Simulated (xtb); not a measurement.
**C3H5AlF2 (SMILES C=C[CH2][Al]([F])[F]): GFN-FF**

Aim: the energy change on altering one bond length of C3H5AlF2 at GFN-FF, from 2 runs. 

The results are computed with xtb 6.7.1.

## Step 1: The system as given

C3H5AlF2: 11 atoms, total charge 0, spin state singlet. As SMILES, `C=C[CH2][Al]([F])[F]`. The coordinates come from a PBE0-D4/def2-TZVP relaxation. This is one conformer, not always the lowest.

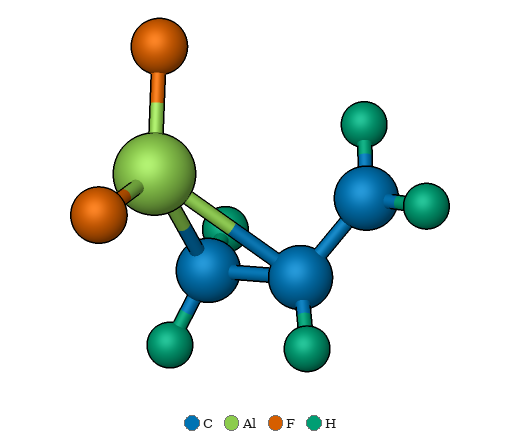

The structure, seen from a chosen angle (carbon blue, aluminium green, fluorine orange, hydrogen teal).

## Step 2: Energy and forces at GFN-FF

The input, in.coord:

```
$coord angs
    -0.9692000    -0.3482000    -1.0852000  C
    -0.2059000    -0.9097000    -0.1330000  C
     0.0487000    -0.3236000     1.2149000  C
     0.9549000     1.0672000     0.2165000  Al
     2.4868000     0.8785000    -0.3518000  F
     0.2170000     2.5159000    -0.0413000  F
    -1.0209000    -0.7701000    -2.0804000  H
    -1.5937000     0.5187000    -0.8827000  H
     0.3964000    -1.7731000    -0.4095000  H
     0.6018000    -0.9788000     1.8798000  H
    -0.8504000     0.0662000     1.6933000  H
$end
```

The run is started by

```console
$ xtb --gfnff --grad --parallel 1 -- in.coord > in.out 2> xtb.err
```

The log of the run (excerpt; [...] marks lines left out):

```text
* xtb version 6.7.1
[...]
         ::                     SUMMARY                     ::
         :::::::::::::::::::::::::::::::::::::::::::::::::::::
         :: total energy              -1.573406072268 Eh    ::
         :: gradient norm              0.334075937756 Eh/a0 ::
         ::.................................................::
         :: bond energy               -1.687222961664 Eh    ::
         :: angle energy               0.003657250612 Eh    ::
         :: torsion energy             0.007035125561 Eh    ::
         :: repulsion energy           0.177343099941 Eh    ::
         :: electrostat energy        -0.068604990156 Eh    ::
         :: dispersion energy         -0.004815743194 Eh    ::
         :: HB energy                 -0.000000512120 Eh    ::
         :: XB energy                  0.000000000000 Eh    ::
         :: bonded atm energy         -0.000797341251 Eh    ::
         :: external energy            0.000000000000 Eh    ::
         :: add. restraining           0.000000000000 Eh    ::
         :: total charge              -0.000000000000 e     ::
[...]
molecular dipole:
                 x           y           z       tot (Debye)
 q only:       -1.100      -1.434       0.360       4.683
           -------------------------------------------------
          | TOTAL ENERGY               -1.573406072268 Eh   |
          | GRADIENT NORM               0.334075937756 Eh/α |
           -------------------------------------------------
########################################################################
[WARNING] Runtime exception occurred
-1- gfnff_setup: Could not read topology file.
########################################################################
[...]
```

Standard error:

```text
normal termination of xtb
```

Run time: 0.044 s. Hardware: 1 thread of Intel Xeon Platinum 8259CL at 2.50GHz (Skylake/Cascade Lake), shared host.

## Step 3: The distorted shape at the same level

The input, struc.xyz:

```xyz
11
C3H5AlF2
C     -1.198214    -0.179732    -1.370890
C     -0.205900    -0.909700    -0.133000
C      0.048700    -0.323600     1.214900
Al     0.954900     1.067200     0.216500
F      2.486800     0.878500    -0.351800
F      0.217000     2.515900    -0.041300
H     -1.249914    -0.601632    -2.366090
H     -1.822714     0.687168    -1.168390
H      0.396400    -1.773100    -0.409500
H      0.601800    -0.978800     1.879800
H     -0.850400     0.066200     1.693300
```

The run is started by

```console
$ xtb --grad --gfnff -- struc.xyz | tee xtb.out
```

The log of the run (excerpt; [...] marks lines left out):

```text
* xtb version 6.7.1
[...]
         ::                     SUMMARY                     ::
         :::::::::::::::::::::::::::::::::::::::::::::::::::::
         :: total energy              -1.506501558579 Eh    ::
         :: gradient norm              0.386482714711 Eh/a0 ::
         ::.................................................::
         :: bond energy               -1.598738392494 Eh    ::
         :: angle energy               0.003419750864 Eh    ::
         :: torsion energy             0.005644271845 Eh    ::
         :: repulsion energy           0.157240222397 Eh    ::
         :: electrostat energy        -0.068774981375 Eh    ::
         :: dispersion energy         -0.004690489990 Eh    ::
         :: HB energy                 -0.000000197458 Eh    ::
         :: XB energy                  0.000000000000 Eh    ::
         :: bonded atm energy         -0.000601742368 Eh    ::
         :: external energy            0.000000000000 Eh    ::
         :: add. restraining           0.000000000000 Eh    ::
         :: total charge               0.000000000000 e     ::
[...]
molecular dipole:
                 x           y           z       tot (Debye)
 q only:       -1.158      -1.404       0.297       4.688
           -------------------------------------------------
          | TOTAL ENERGY               -1.506501558579 Eh   |
          | GRADIENT NORM               0.386482714711 Eh/α |
           -------------------------------------------------
########################################################################
[WARNING] Runtime exception occurred
-1- gfnff_setup: Could not read topology file.
########################################################################
[...]
```

Standard error:

```text
normal termination of xtb
```

Run time: 0.035 s. Hardware: 1 thread of Intel Xeon Platinum 8259CL at 2.50GHz (Skylake/Cascade Lake), shared host.

## Step 4: Outcome

Level: GFN-FF.

| quantity | value |
| --- | --- |
| first shape: steric energy (arbitrary zero) | -1.57341 Eh |
| first shape: dipole moment (from atomic charges) | 4.68 D |
| first shape: dispersion energy | -12.64 kJ/mol |
| first shape: largest force on an atom | 11.752 eV/Å |
| distorted shape: steric energy (arbitrary zero) | -1.50650 Eh |
| distorted shape: dipole moment (from atomic charges) | 4.69 D |
| distorted shape: dispersion energy | -12.31 kJ/mol |
| distorted shape: largest force on an atom | 11.989 eV/Å |
| energy change with the C1–C2 bond stretched from 1.343 to 1.746 Å | 1.821 eV |

With the C1–C2 bond stretched from 1.343 to 1.746 Å the energy rises by 1.82 eV (176 kJ/mol). The first shape isn't relaxed at this level, so the change isn't measured from a minimum. The largest force (first shape) is 11.75 eV/Å: the shape isn't a stationary point for this species at this level.
